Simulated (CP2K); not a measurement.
# C2H9NOSi (SMILES OCCN[SiH3]), step by step

Aim: a geometry optimisation (PM6), then the harmonic vibrations of C2H9NOSi. 

The calculation is run with CP2K 2026.2.

2 further runs of the same task are left out: 2 set aside as unsound or not needed.

## (1) The structure to begin with

C2H9NOSi: 14 atoms, total charge 0, spin state singlet. SMILES: `OCCN[SiH3]`. The shape comes from a force field and isn't a relaxed structure. This is one conformer, not always the lowest. The run starts from this shape.

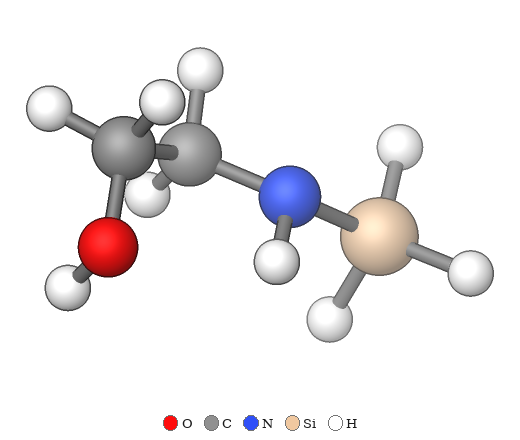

The structure, seen from a chosen angle (oxygen red, carbon grey, nitrogen blue, silicon light orange, hydrogen white).

## (2) A structure relaxation at PM6 (run 1)

The input, qs.inp:

```
&GLOBAL
    PROJECT_NAME qs
    RUN_TYPE GEO_OPT
    PRINT_LEVEL LOW
&END GLOBAL
&FORCE_EVAL
    METHOD QS
    &DFT
        &QS
            METHOD PM6
            EPS_DEFAULT 1.0E-10
            &SE
                &COULOMB
                    CUTOFF [angstrom] 50
                    RC_RANGE [angstrom] 0
                &END COULOMB
                &EXCHANGE
                    CUTOFF [angstrom] 50
                    RC_RANGE [angstrom] 0
                &END EXCHANGE
            &END SE
        &END QS
        &POISSON
            PERIODIC NONE
            POISSON_SOLVER ANALYTIC
        &END POISSON
        &SCF
            SCF_GUESS ATOMIC
            EPS_SCF 1.0E-07
            MAX_SCF 100
            ADDED_MOS 2
            &DIAGONALIZATION
                ALGORITHM STANDARD
            &END DIAGONALIZATION
            &MIXING
                METHOD DIRECT_P_MIXING
                ALPHA 0.4
            &END MIXING
        &END SCF
        &PRINT
            &MOMENTS
                PERIODIC F
                REFERENCE COM
                MAX_MOMENT 1
            &END MOMENTS
            &MULLIKEN OFF
            &END MULLIKEN
            &HIRSHFELD OFF
            &END HIRSHFELD
        &END PRINT
    &END DFT
    &SUBSYS
        &CELL
            ABC 15.7 17.2 16.9
            PERIODIC NONE
        &END CELL
        &COORD
            O     -1.613800     1.106800     1.189200
            C     -0.257300     1.136300     1.415700
            C      0.458700     0.577600     0.183800
            N      0.131700    -0.783000    -0.079300
            Si     0.471100    -1.711400    -1.461300
            H     -1.814900     1.711400     0.384600
            H      0.096100     2.166300     1.628400
            H     -0.026600     0.549500     2.301500
            H      1.574800     0.623800     0.426500
            H      0.272300     1.214500    -0.644300
            H     -0.958100    -0.853200     0.109600
            H     -0.059200    -3.057800    -1.248700
            H      1.894100    -1.683200    -1.587000
            H     -0.182100    -1.026700    -2.589900
        &END COORD
        &TOPOLOGY
            &CENTER_COORDINATES
            &END CENTER_COORDINATES
        &END TOPOLOGY
    &END SUBSYS
&END FORCE_EVAL
&MOTION
    &GEO_OPT
        OPTIMIZER BFGS
        MAX_ITER 100
        MAX_FORCE 1.0E-04
        RMS_FORCE 6.7E-05
    &END GEO_OPT
    &PRINT
        &TRAJECTORY
            &EACH
                GEO_OPT 1
            &END EACH
        &END TRAJECTORY
        &FORCES ON
            &EACH
                GEO_OPT 1
            &END EACH
        &END FORCES
        &RESTART OFF
        &END RESTART
        &RESTART_HISTORY OFF
        &END RESTART_HISTORY
    &END PRINT
&END MOTION
```

On the command line:

```
$ OMP_NUM_THREADS=1 cp2k.psmp -i qs.inp -o qs.out
```

What it wrote:

```text
CP2K| version string:                                       CP2K version 2026.2
[...]
 GLOBAL| Method name                                                        CP2K
[...]
 GLOBAL| Run type                                                        GEO_OPT
[...]
                             - Atoms:                                         14
[...]
                             - Spherical basis functions:                     34
[...]
 Number of electrons:                                                         32
[...]
     1 P_Mix/Diag. 0.40E+00    0.0     0.82528172       -25.0340838178 -2.50E+01
[...]
  *** SCF run converged in    20 steps ***
[...]
 ENERGY| Total FORCE_EVAL ( QS ) energy [hartree]            -33.489215819203913
[...]
 OPT| Step number                                                              0
[...]
 OPT| Total energy [hartree]                                      -33.4892158192
[...]
 OPT| Step number                                                             79
[...]
 OPT| Total energy [hartree]                                      -33.5153926060
[...]
 OPT| Step number                                                             80
[...]
 OPT| Total energy [hartree]                                      -33.5153926199
[...]
 ***                    GEOMETRY OPTIMIZATION COMPLETED                      ***
[...]
    10 DIIS/Diag.  0.34E-07    0.0     0.00000005       -33.5153926199 -4.90E-13
  *** SCF run converged in    10 steps ***
  Core-core repulsion energy [eV]:                           2438.42699446468805
  Core Hamiltonian energy [eV]:                             -1469.07160017694923
  Two-electron integral energy [eV]:                        -3762.71121594349097
  Electronic energy [eV]:                                   -3350.42720814869472
  Total energy [eV]:                                         -912.00021368400667
  Atomic reference energy [eV]:                               909.47100255001749
  Heat of formation [kcal/mol]:                               -58.32499895340690
[...]
 SE_DIPOLE| Moment [Debye]         -0.53104889      -2.35840790       0.24620947
 SE_DIPOLE| Derivative [a.u.]       0.00000000       0.00000000       0.00000000
 ENERGY| Total FORCE_EVAL ( QS ) energy [hartree]            -33.515392619926232
[...]
```

Run time: 2.5 s. Hardware: 1 thread of Intel Xeon 6975P-C (Granite Rapids), shared host; peak memory 0.18 GiB.

Steps, from the record of the run:

```csv
step,energy from the first frame kept (eV),largest force (eV/Å)
1,0.0000,1.2099
5,-0.2534,0.3227
9,-0.2716,0.0383
13,-0.2726,0.0519
17,-0.2765,0.0889
21,-0.2808,0.0922
25,-0.2884,0.0728
29,-0.2942,0.0896
33,-0.3029,0.1864
37,-0.3086,0.0519
41,-0.3117,0.0830
45,-0.3142,0.0390
49,-0.3148,0.0134
53,-0.3149,0.0108
57,-0.3151,0.0176
61,-0.3155,0.0284
65,-0.3158,0.0179
69,-0.3159,0.0114
73,-0.3161,0.0284
77,-0.3163,0.0116
81,-0.3163,0.0014
```

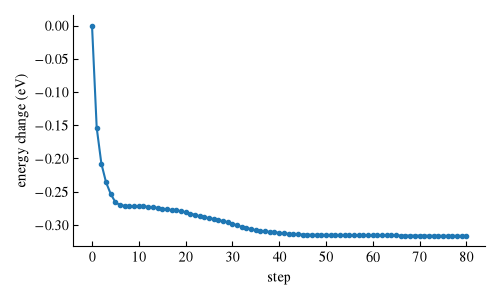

Energy along the run.

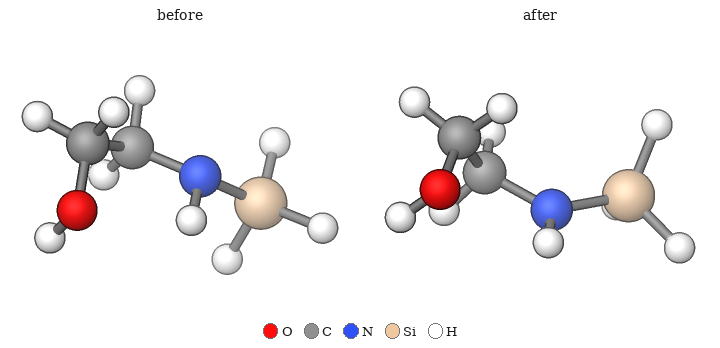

Before and after, at one scale.

After the run. Bond lengths: O1–C2 1.433 Å, C2–C3 1.540 Å, C3–N4 1.479 Å, N4–Si5 1.732 Å, O1–H6 0.977 Å, C2–H7 1.103 Å, C2–H8 1.109 Å, C3–H9 1.116 Å, C3–H10 1.116 Å, N4–H11 1.025 Å, Si5–H12 1.472 Å, Si5–H13 1.469 Å, Si5–H14 1.470 Å. Some angles: O1–C2–C3 110.8°, C2–C3–N4 110.9°, C3–N4–Si5 125.6°, O1–C2–H7 109.5°, O1–C2–H8 102.5°, C3–C2–H7 111.7°, C3–C2–H8 112.3°, C2–O1–H6 110.7°, C2–C3–H9 109.6°, C2–C3–H10 109.7°.

## (3) Vibrational wavenumbers at PM6 (run 2)

The input, run.py:

```python
import numpy as np
from ase import Atoms
from ase.calculators.cp2k import CP2K
from ase.vibrations import Vibrations
from ase.thermochemistry import IdealGasThermo

atoms = Atoms(['O', 'C', 'C', 'N', 'Si', 'H', 'H', 'H', 'H', 'H', 'H', 'H', 'H', 'H'],
              positions=[(6.394519, 10.140502, 10.317682),
                         (7.779406, 10.091309, 9.952424),
                         (7.938263, 9.836835, 8.441529),
                         (7.476987, 8.477349, 8.084853),
                         (8.421492, 7.273719, 7.272962),
                         (5.947778, 10.890906, 9.878978),
                         (8.276216, 11.026092, 10.263744),
                         (8.159148, 9.247150, 10.562768),
                         (9.004945, 9.980859, 8.147822),
                         (7.351059, 10.593514, 7.868519),
                         (6.538010, 8.305549, 8.459613),
                         (7.526882, 6.126671, 7.045130),
                         (9.584150, 6.839152, 8.059114),
                         (8.933575, 7.781831, 5.992131)])
atoms.set_cell([15.6, 16.9, 16.6])
atoms.center()
cp2k_input = """
&FORCE_EVAL
  METHOD QS
  &DFT
    CHARGE 0
    MULTIPLICITY 1
    &QS
      METHOD PM6
      EPS_DEFAULT 1.0E-10
      &SE
        &COULOMB
          CUTOFF [angstrom] 50
          RC_RANGE [angstrom] 0
        &END COULOMB
        &EXCHANGE
          CUTOFF [angstrom] 50
          RC_RANGE [angstrom] 0
        &END EXCHANGE
      &END SE
    &END QS
    &POISSON
      PERIODIC NONE
      POISSON_SOLVER ANALYTIC
    &END POISSON
    &SCF
      SCF_GUESS ATOMIC
      EPS_SCF 1.0E-08
      MAX_SCF 100
      ADDED_MOS 2
      &DIAGONALIZATION
        ALGORITHM STANDARD
      &END DIAGONALIZATION
      &MIXING
        METHOD DIRECT_P_MIXING
        ALPHA 0.4
      &END MIXING
    &END SCF
    &PRINT
      &MOMENTS
        PERIODIC F
        REFERENCE COM
        MAX_MOMENT 1
      &END MOMENTS
      &MULLIKEN OFF
      &END MULLIKEN
      &HIRSHFELD OFF
      &END HIRSHFELD
    &END PRINT
  &END DFT
  &SUBSYS
  &END SUBSYS
&END FORCE_EVAL
"""
calculator = CP2K(command="cp2k.psmp -s", label="calc", inp=cp2k_input, basis_set=None, basis_set_file=None, potential_file=None, pseudo_potential=None, xc=None, cutoff=None, max_scf=None, charge=None, uks=False,
            force_eval_method=None, print_level="LOW", poisson_solver=None, stress_tensor=False)
atoms.calc = calculator
energy = atoms.get_potential_energy()
print(f"energy {energy:.6f} eV")
vib = Vibrations(atoms, delta=0.02)
vib.run()
vib.summary()
modes = vib.get_energies()[-36:]
thermo = IdealGasThermo(vib_energies=modes, potentialenergy=energy, atoms=atoms, geometry="nonlinear", symmetrynumber=1, spin=0, ignore_imag_modes=True)
thermo.get_gibbs_energy(temperature=200, pressure=101325.0)
```

On the command line:

```
$ OMP_NUM_THREADS=1 python run.py
```

What it wrote:

```text
energy -912.000214 eV
---------------------
  #    meV     cm^-1
---------------------
  0    1.6i     12.5i
  1    0.6i      4.9i
  2    0.4i      3.3i
  3    0.0i      0.1i
  4    0.1       0.5
  5    0.1       1.1
  6    5.4      43.6
  7    7.0      56.8
  8    9.6      77.3
  9   25.7     207.1
 10   32.1     259.2
 11   40.1     323.3
 12   58.9     474.7
 13   69.8     563.0
 14   75.3     607.5
 15   78.6     633.8
 16   97.7     787.6
 17  110.0     886.9
 18  111.2     896.5
 19  114.0     919.1
 20  116.5     939.8
 21  120.6     972.6
 22  128.2    1034.4
 23  137.3    1107.7
 24  139.0    1121.3
 25  145.2    1170.8
 26  154.2    1243.9
 27  155.9    1257.2
 28  157.8    1272.3
 29  158.3    1276.7
 30  161.9    1305.7
 31  167.0    1347.0
 32  173.3    1397.9
 33  264.0    2129.4
 34  265.5    2141.6
 35  265.7    2142.8
 36  316.2    2550.3
 37  327.4    2640.6
 38  330.1    2662.8
 39  336.0    2709.9
 40  337.7    2723.5
 41  343.9    2773.7
---------------------
Zero-point energy: 2.769 eV
Enthalpy components at T = 200.00 K:
===============================
Enthalpy components at T = 200.00 K:
===============================
E_pot               -912.000 eV
E_ZPE                  2.768 eV
Cv_trans (0->T)        0.026 eV
Cv_rot (0->T)          0.026 eV
Cv_vib (0->T)          0.066 eV
-------------------------------
U                   -909.114 eV
===============================
(C_v -> C_p)           0.017 eV
-------------------------------
H                   -909.097 eV
===============================

Entropy components at T = 200.00 K and P = 101325.0 Pa:
=================================================
{"":15s}{"S":13s}     {"T*S:13s}
S_trans (1 bar)    0.0016255 eV/K        0.325 eV
S_rot              0.0011141 eV/K        0.223 eV
S_elec             0.0000000 eV/K        0.000 eV
S_vib              0.0006618 eV/K        0.132 eV
S (1 bar -> P)    -0.0000011 eV/K       -0.000 eV
-------------------------------------------------
S                  0.0034002 eV/K        0.680 eV
=================================================

Free energy components at T = 200.00 K and P = 101325.0 Pa:
=======================
    H       -909.097 eV
 -T*S         -0.680 eV
-----------------------
    G       -909.777 eV
=======================
```

calc.out:

```text
CP2K| version string:                                       CP2K version 2026.2
 CP2K| Input file name                                                  calc.inp

 GLOBAL| Basis set file name                                           BASIS_SET
 GLOBAL| Potential file name                                           POTENTIAL
 GLOBAL| Coordinate file name                                      __STD_INPUT__
 GLOBAL| Method name                                                        CP2K
 GLOBAL| Project name                                                       calc
 GLOBAL| Run type                                                   ENERGY_FORCE
 GLOBAL| FFT library                                                       FFTW3
 GLOBAL| Diagonalization library                                       ScaLAPACK
 GLOBAL| Global print level                                                  LOW
 GLOBAL| Total number of message passing processes                             1
 GLOBAL| Number of threads for this process                                    1
 GLOBAL| CPU model name                                 Intel(R) Xeon(R) 6975P-C

 GENERATE|  Preliminary Number of Bonds generated:                             0
 GENERATE|  Achieved consistency in connectivity generation.

 *** WARNING in qs_kind_types.F:2264 :: Information provided in the input ***
[... 95 lines left out ...]
  *** SCF run converged in    25 steps ***
[... 14 lines left out ...]
 SE_DIPOLE| Derivative [a.u.]       0.00000000       0.00000000       0.00000000
[... 47 lines left out ...]
 SE_DIPOLE| Moment [a.u.]          -0.24267958      -0.92355957       0.10508403
[... 54 lines left out ...]
  Heat of formation [kcal/mol]:                               -58.14488732502112
[... 40 lines left out ...]
  *** SCF run converged in    18 steps ***
[... 14 lines left out ...]
 SE_DIPOLE| Derivative [a.u.]       0.00000000       0.00000000       0.00000000
[... 53 lines left out ...]
 SE_DIPOLE| Moment [a.u.]          -0.21857009      -0.90929224       0.10538527
[... 54 lines left out ...]
  Heat of formation [kcal/mol]:                               -58.27244395174856
[... 47 lines left out ...]
  *** SCF run converged in    25 steps ***
[... 1 line left out ...]
  Core-core repulsion energy [eV]:                           2435.65046571128869
  Core Hamiltonian energy [eV]:                             -1468.81400925656430
  Two-electron integral energy [eV]:                        -3757.66856550917782
  Electronic energy [eV]:                                   -3347.64829201115299

  Total energy [eV]:                                         -911.99782629986419

  Atomic reference energy [eV]:                               909.47100255001749
  Heat of formation [kcal/mol]:                               -58.26994456283533

 SE_DIPOLE| Dipole type                                             non-periodic
 SE_DIPOLE| Moment [a.u.]          -0.20836733      -0.92253774       0.11777493
 SE_DIPOLE| Moment [Debye]         -0.52961688      -2.34485683       0.29935399
 SE_DIPOLE| Derivative [a.u.]       0.00000000       0.00000000       0.00000000

 ENERGY| Total FORCE_EVAL ( QS ) energy [hartree]            -33.515304885169620

 Extrapolation method: ASPC

 Number of electrons:                                                         32
 Number of occupied orbitals:                                                 16
 Number of molecular orbitals:                                                18

 Number of orbital functions:                                                 34
 Number of independent orbital functions:                                     34

 SCF WAVEFUNCTION OPTIMIZATION

  Step     Update method      Time    Convergence         Total energy    Change
  ------------------------------------------------------------------------------
     1 P_Mix/Diag. 0.40E+00    0.0     0.06911511       -33.5053828149 -3.35E+01
     2 P_Mix/Diag. 0.40E+00    0.0     0.05462964       -33.5079119951 -2.53E-03
     3 DIIS/Diag.  0.53E-02    0.0     0.07679623
```

It took 4.8 s on 1 thread of Intel Xeon 6975P-C (Granite Rapids), shared host; peak memory 0.18 GiB.

## (4) Summary of results

| quantity | value |
| --- | --- |
| run 1, PM6: total energy at the end | -33.51539 Eh |
| run 1, PM6: dipole moment | 2.43 D |
| run 1, PM6: heat of formation | -58.3 kcal/mol |
| run 2, PM6: lowest harmonic wavenumber | 44 cm⁻¹ |
| run 2, PM6: highest harmonic wavenumber | 2774 cm⁻¹ |
| run 2, PM6: zero-point energy | 267.1 kJ/mol |
| run 2, PM6: ideal-gas entropy at 200 K (symmetry number 1 as used) | 78.4 cal/(mol K) |

In words: The optimisation (run 1, PM6) took 80 steps. All 36 modes (run 2, PM6) are real, so the shape is a minimum at this level.
